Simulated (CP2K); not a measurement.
**PM3 run of SiHBrCl2 (SMILES Cl[SiH](Cl)Br)**

What is the energy difference between two shapes of SiHBrCl2 at PM3? 

Program for the calculation: CP2K 2026.2.

3 further runs of the same task are left out: 1 that didn't finish, 2 set aside as unsound or not needed.

## Step 1: Starting point

SiHBrCl2: 5 atoms, total charge 0, spin state singlet. SMILES: `Cl[SiH](Cl)Br`. The coordinates come from a GFN2-xTB relaxation.

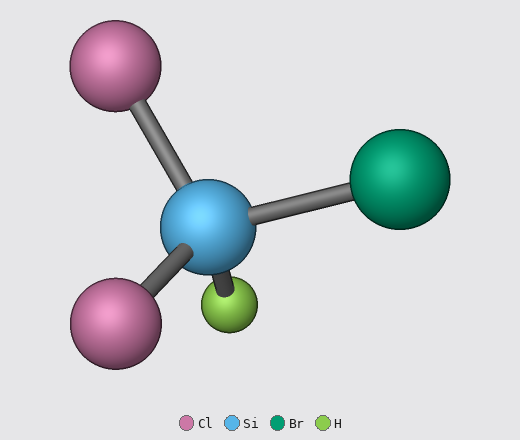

Viewed from a chosen angle; chlorine pink, silicon blue, bromine teal, hydrogen green.

## Step 2: A single-point energy at PM3

Contents of job.inp:

```
&GLOBAL
    PROJECT job
    RUN_TYPE ENERGY
    PRINT_LEVEL MEDIUM
&END GLOBAL

&FORCE_EVAL
    METHOD Quickstep
    &DFT
        CHARGE 0
        MULTIPLICITY 1
        &QS
            METHOD PM3
            EPS_DEFAULT 1.0E-10
            &SE
                &COULOMB
                    CUTOFF [angstrom] 50
                    RC_RANGE [angstrom] 0
                &END COULOMB
                &EXCHANGE
                    CUTOFF [angstrom] 50
                    RC_RANGE [angstrom] 0
                &END EXCHANGE
            &END SE
        &END QS
        &POISSON
            PERIODIC NONE
            POISSON_SOLVER ANALYTIC
        &END POISSON
        &SCF
            SCF_GUESS ATOMIC
            EPS_SCF 1.0E-07
            MAX_SCF 100
            ADDED_MOS 8
            &DIAGONALIZATION
                ALGORITHM STANDARD
            &END DIAGONALIZATION
            &MIXING
                METHOD DIRECT_P_MIXING
                ALPHA 0.4
            &END MIXING
        &END SCF
        &PRINT
            &MOMENTS
                PERIODIC F
                REFERENCE COM
                MAX_MOMENT 1
            &END MOMENTS
            &MO ON
                ENERGIES T
                OCCUPATION_NUMBERS T
                NDIGITS 6
                &EACH
                    QS_SCF 0
                &END EACH
                ADD_LAST NUMERIC
            &END MO
            &HIRSHFELD OFF
            &END HIRSHFELD
        &END PRINT
    &END DFT
    &SUBSYS
        &CELL
            ABC [angstrom] 12.7 13.1 12.6
            PERIODIC NONE
        &END CELL
        &COORD
            UNIT bohr
            Cl     3.1492097    -1.4780304     1.4937718
            Si    -0.0716584     0.0875888     0.2413180
            Cl     0.5664265     3.5774027    -1.1031276
            Br    -1.6369186    -2.2773090    -2.8039945
            H     -2.0070592     0.0903289     2.1720134
        &END COORD
        &TOPOLOGY
            &CENTER_COORDINATES
            &END CENTER_COORDINATES
        &END TOPOLOGY
    &END SUBSYS
&END FORCE_EVAL
```

Command:

```sh
OMP_NUM_THREADS=1 cp2k.psmp -i job.inp > job.out 2>&1
```

Log, cut to the lines that bear on the results:

```text
CP2K| version string:                                       CP2K version 2026.2
[...]
 GLOBAL| Method name                                                        CP2K
[...]
 GLOBAL| Run type                                                         ENERGY
[...]
 *** WARNING in qs_environment.F:2210 :: More added MOs requested than     ***
 *** available. The full set of unoccupied MOs will be used. Use           ***
 *** 'ADDED_MOS -1' to always use all available MOs and to get rid of this ***
[...]
                             - Atoms:                                          5
[...]
                             - Spherical basis functions:                     17
[...]
 Number of electrons:                                                         26
[...]
     1 P_Mix/Diag. 0.40E+00    0.0     0.69692043       -37.0149929746 -3.70E+01
[...]
    24 DIIS/Diag.  0.46E-07    0.0     0.00000008       -39.6388203616 -1.21E-13
  *** SCF run converged in    24 steps ***
  Core-core repulsion energy [eV]:                           1171.78472446156434
  Core Hamiltonian energy [eV]:                             -1708.81836133969432
  Two-electron integral energy [eV]:                        -1083.18703920673397
  Electronic energy [eV]:                                   -2250.41188094306108
  Total energy [eV]:                                        -1078.62715648149697
  Atomic reference energy [eV]:                              1074.42472588626811
  Heat of formation [kcal/mol]:                               -96.91035942970011
[...]
 SE_DIPOLE| Moment [Debye]          0.40573624      -1.01722505      -2.38107142
 SE_DIPOLE| Derivative [a.u.]       0.00000000       0.00000000       0.00000000
 ENERGY| Total FORCE_EVAL ( QS ) energy [hartree]            -39.638820361633798
[...]
```

It took 0.87 s on 1 thread of Intel Xeon 6975P-C (Granite Rapids), shared host; peak memory 0.18 GiB.

## Step 3: The distorted shape at the same level

Contents of gas.inp:

```
&GLOBAL
   PROJECT gas
   RUN_TYPE ENERGY
   PRINT_LEVEL MEDIUM
&END GLOBAL
&FORCE_EVAL
   METHOD QS
   &DFT
      ! Quickstep
      &QS
         METHOD PM3
         EPS_DEFAULT 1.0E-10
         &SE
            &COULOMB
               CUTOFF [angstrom] 50
               RC_RANGE [angstrom] 0
            &END COULOMB
            &EXCHANGE
               CUTOFF [angstrom] 50
               RC_RANGE [angstrom] 0
            &END EXCHANGE
         &END SE
      &END QS
      ! cluster boundary conditions
      &POISSON
         PERIODIC NONE
         POISSON_SOLVER ANALYTIC
      &END POISSON
      &SCF
         SCF_GUESS ATOMIC
         EPS_SCF 1.0E-07
         MAX_SCF 100
         ADDED_MOS 8
         &DIAGONALIZATION
            ALGORITHM STANDARD
         &END DIAGONALIZATION
         &MIXING
            METHOD DIRECT_P_MIXING
            ALPHA 0.4
         &END MIXING
      &END SCF
      ! extra output
      &PRINT
         &MOMENTS
            PERIODIC F
            REFERENCE COM
            MAX_MOMENT 1
         &END MOMENTS
         &MO ON
            ENERGIES T
            OCCUPATION_NUMBERS T
            NDIGITS 6
            &EACH
               QS_SCF 0
            &END EACH
            ADD_LAST NUMERIC
         &END MO
         &HIRSHFELD OFF
         &END HIRSHFELD
      &END PRINT
   &END DFT
   &SUBSYS
      &CELL
         ABC 12.7 13.1 12.6
         PERIODIC NONE
      &END CELL
      &COORD
         UNIT bohr
         Cl     3.0707294    -1.5798999     1.3759871
         Si     0.0353719     0.1959419     0.2040224
         Cl     0.5008549     3.6505181    -0.9762892
         Br    -1.7246850    -2.1870103    -2.9433599
         H     -2.0119706     0.1024969     1.9096042
      &END COORD
      &TOPOLOGY
         &CENTER_COORDINATES
         &END CENTER_COORDINATES
      &END TOPOLOGY
   &END SUBSYS
&END FORCE_EVAL
```

Command:

```sh
OMP_NUM_THREADS=1 cp2k.psmp -i gas.inp -o gas.out
```

Log, cut to the lines that bear on the results:

```text
CP2K| version string:                                       CP2K version 2026.2
[...]
 GLOBAL| Method name                                                        CP2K
[...]
 GLOBAL| Run type                                                         ENERGY
[...]
 *** WARNING in qs_environment.F:2210 :: More added MOs requested than     ***
 *** available. The full set of unoccupied MOs will be used. Use           ***
 *** 'ADDED_MOS -1' to always use all available MOs and to get rid of this ***
[...]
                             - Atoms:                                          5
[...]
                             - Spherical basis functions:                     17
[...]
 Number of electrons:                                                         26
[...]
     1 P_Mix/Diag. 0.40E+00    0.0     0.68521325       -36.9973601144 -3.70E+01
[...]
    25 DIIS/Diag.  0.71E-07    0.0     0.00000004       -39.6343674807 -8.53E-14
  *** SCF run converged in    25 steps ***
  Core-core repulsion energy [eV]:                           1172.69838797003604
  Core Hamiltonian energy [eV]:                             -1710.89116035332199
  Two-electron integral energy [eV]:                        -1080.62643009041403
  Electronic energy [eV]:                                   -2251.20437539852901
  Total energy [eV]:                                        -1078.50598742849297
  Atomic reference energy [eV]:                              1074.42472588626811
  Heat of formation [kcal/mol]:                               -94.11613446577282
[...]
 SE_DIPOLE| Moment [Debye]         -0.42149296      -1.46777882      -2.68902640
 SE_DIPOLE| Derivative [a.u.]       0.00000000       0.00000000       0.00000000
 ENERGY| Total FORCE_EVAL ( QS ) energy [hartree]            -39.634367480676232
[...]
```

Wall time 0.87 s (1 thread of Intel Xeon 6975P-C (Granite Rapids), shared host); peak memory 0.18 GiB.

## Step 4: Outcome

Level: PM3.

```
                              quantity           value
             first shape: total energy    -39.63882 Eh
            first shape: dipole moment          2.62 D
              first shape: HOMO energy       -10.86 eV
              first shape: LUMO energy        -1.86 eV
            first shape: HOMO–LUMO gap         8.99 eV
        first shape: heat of formation  -96.9 kcal/mol
         distorted shape: total energy    -39.63437 Eh
        distorted shape: dipole moment          3.09 D
          distorted shape: HOMO energy       -10.77 eV
          distorted shape: LUMO energy        -1.81 eV
        distorted shape: HOMO–LUMO gap         8.97 eV
    distorted shape: heat of formation  -94.1 kcal/mol
energy change with the atoms displaced        0.121 eV
```

In words: With the atoms displaced the energy rises by 0.12 eV (11.7 kJ/mol). The first shape isn't relaxed at this level, so the change isn't measured from a minimum.
